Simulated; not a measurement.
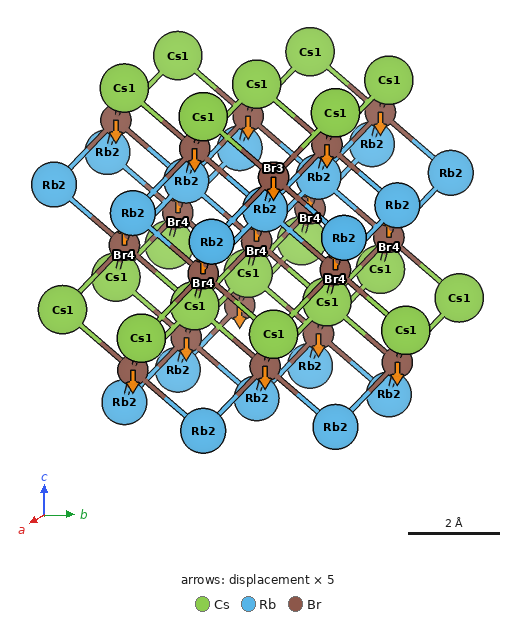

This is a relaxation of crystalline CsRbBr₂ (a generated structure, set up in R-3m) (coarse preliminary run). The starting structure is drawn; orange arrows show the displacements (the part carried along by the change of the cell is left out), 5 times their true length.

The picture is a ball-and-stick view of the atoms within 5.0 Å of the atom that moves most (axes of the conventional cell (3 times the calculation's cell)), seen slightly off an axis. Lengths and directions refer to the drawn axes.

These are results of DFT PBE, scalar-relativistic, plane waves, PAW, not measurements. (plane-wave cutoff 420 eV; k-point mesh 9 × 9 × 9; occupations gaussian; smearing width 0.1 eV; no spin polarisation; cell and atoms relaxed; force threshold 0.05 eV/Å; at most 80 steps)

What happened in the run?

Over 16 accepted moves (18 points after the start) the energy falls by 78.235 eV per cell of the calculation. The largest force component goes from 6.4 to 0.0011 eV/Å. The pressure goes from 644.17 to 0.15 GPa. At 2 points the geometry stayed and the basis and grid were re-selected for the new cell (energy shift of 2.977 eV per cell of the calculation at most each time). The largest moves relative to the cell, 0.11 Å, are those of Br3 and Br4. Br4 goes along +c. Rb and Cs stay in place. The drawn cell changes as follows: a = b 2.945 → 5.066 Å (+72.0 %), c 14.426 → 24.892 Å (+72.6 %); the volume changes by +410.7 %. Among the contacts that change: Br3–Br4 2.945 → 5.260 Å, Cs1–Rb2 2.945 → 5.076 Å, Br3–Br3 2.945 → 5.066 Å, Rb2–Rb2 2.945 → 5.066 Å. Among the angles between lasting bonds that change: Cs1–Br4–Rb2 180.0° → 177.1°, Br3–Cs1–Br4 90.0° → 92.2°, Cs1–Br4–Cs1 90.0° → 87.8°. The space group stays R-3m (No. 166).

Cost: the PBE cell relaxation behind this (4 atoms in its input) took 78 s of wall time on one thread (processor not recorded). The program was a development build.
